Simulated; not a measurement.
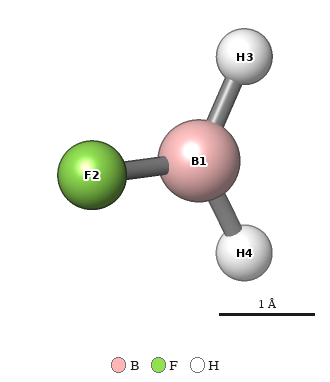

Figure 1. The input geometry (ball-and-stick view, seen at a tilt; atoms are numbered from 1 in the order of the input).

# Single-point calculation, with input and output: BH2F (charge +1)

System: BH2F, charge +1, multiplicity 2.
Method: MP2/cc-pVTZ, UHF.

The geometry is that of the parent species in another charge or spin state. The geometry comes from this level: PBE0-D4/def2-TZVP.

### Input file
```yaml
crystal:
  periodic: [false, false, false]
  atoms:
    - {symbol: B, position_ang: [-0.027300, -0.004000, -0.030800]}
    - {symbol: F, position_ang: [1.061200, -0.296700, 0.649900]}
    - {symbol: H, position_ang: [-1.012500, -0.649100, 0.186200]}
    - {symbol: H, position_ang: [0.034200, 0.889600, -0.825600]}
basis:
  gaussian:
    orbitals: cc-pVTZ
total_charge: 1
magnetization:
  spin_polarized: true
  initial_magnetization: 1
correlation:
  method: mp2
  frozen_orbitals: {B: 1, F: 1, H: 0}
accuracy: high
```

Machine: 1 thread of Arm Neoverse V1, 24 GiB of memory available, shared host.

Run as:
```bash
dft run input.yaml --threads 1 --pin off --max-ram 3480MiB --events-out events.jsonl --progress --plain --runs-dir runs
```

### What the program printed
```
Functional definition: HF
  name "HF"
  exchange = exact_x
  correlation = 0
1444 factors; integrals over basis functions are off by at most 3.0e-9 eV
mean field evaluation 1: about -3392.5793 eV, gradient 4.6e1 eV
mean field evaluation 2: about -3392.5798 eV, gradient 4.6e1 eV
mean field evaluation 4: about -3399.2028 eV, gradient 2.9e0 eV
mean field evaluation 8: about -3399.2791 eV, gradient 1.9e-3 eV
mean field evaluation 16: about -3396.7922 eV, gradient 1.0e-1 eV
mean field evaluation 32: about -3398.6815 eV, gradient 1.8e0 eV
mean field -3399.27911242 eV, -124.9212032671 hartree, gradient 4.2e-8 eV, S^2 0.781540; 4 other end points of the search recorded, 0 dependent functions left out
2 core orbitals not correlated: weight in the atoms' cores, before any rotation towards them, 1.000 or more for the frozen orbitals, at most 0.000 for the correlated occupied ones
reference -3399.27911242 eV, -124.9212032671 hartree; 6, 5 occupied and 80, 81 virtual orbitals, 1444 factors
second order -9.33601246 eV of doubles, -0.00000000 eV of singles
Total energy: -3408.61512487 eV, -125.2642953967 hartree
```

### Summary

| quantity | value |
| --- | --- |
| outcome | converged |
| total energy | −125.264295 hartree |
| SCF energy | −124.921203 hartree |
| MP2 energy | −125.264295 hartree |
| correlation energy | −0.343092 hartree |
| basis functions | 88 |
| ⟨S²⟩ | 0.782 |
| SCF solution under orbital rotations | stable |
| wall time | 2.5 s |
| peak memory | 0.18 GiB |
